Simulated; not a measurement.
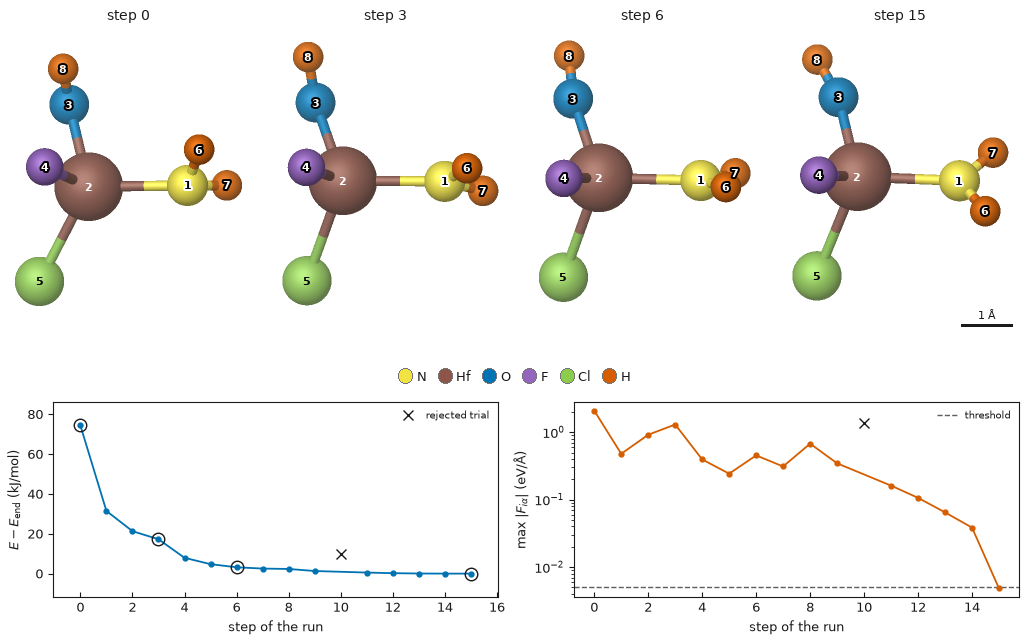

Frames of a relaxation of HfNH3OClF, marked on the history of the run. The picture is a ball-and-stick view, seen from a free direction.

The start comes from GFN2-xTB.

The calculation used an electronic-structure code, RKS PBE0-D4/def2-TZVP. Set-up: force threshold 0.005 eV/Å; at most 150 steps.

Q: Describe the path.

A: The atom that moves furthest after the best rigid fit is H6 (1.25 Å). By element the largest moves are H 1.25 Å, F 0.45 Å, Hf 0.35 Å, O 0.18 Å, Cl 0.17 Å, N 0.10 Å. Some distances before and after: Hf2–Cl5 2.255 → 2.370 Å, Hf2–O3 1.858 → 1.906 Å, Hf2–F4 1.881 → 1.911 Å, N1–Hf2 1.995 → 2.017 Å. Among the angles between lasting bonds that change: Hf2–O3–H8 110.9° → 165.1°, O3–Hf2–F4 96.6° → 113.7°, Hf2–N1–H6 112.4° → 125.6°. Over 14 accepted moves (15 points after the start) the energy falls by 74.4 kJ/mol. The largest force component goes from 2.1 to 0.0048 eV/Å. The line search rejected the trial step at point 10 of the run, counted from 0. From step 0 to 3: H8 moves most (0.50 Å), energy −57.1 kJ/mol. From step 3 to 6: H8 moves most (0.56 Å), energy −14.1 kJ/mol. From step 6 to 15: H6 moves most (0.51 Å), energy −3.19 kJ/mol.

A run of the PBE0-D4/def2-TZVP relaxation behind this (8 atoms in its input) took 45 s of wall time on 4 threads of Arm Neoverse V2. The command was `dft run in.yaml --threads 4 --pin off --events-out ev --progress --plain --max-ram 10444MiB`. The host was shared, so the time is rough. The program was a development build.
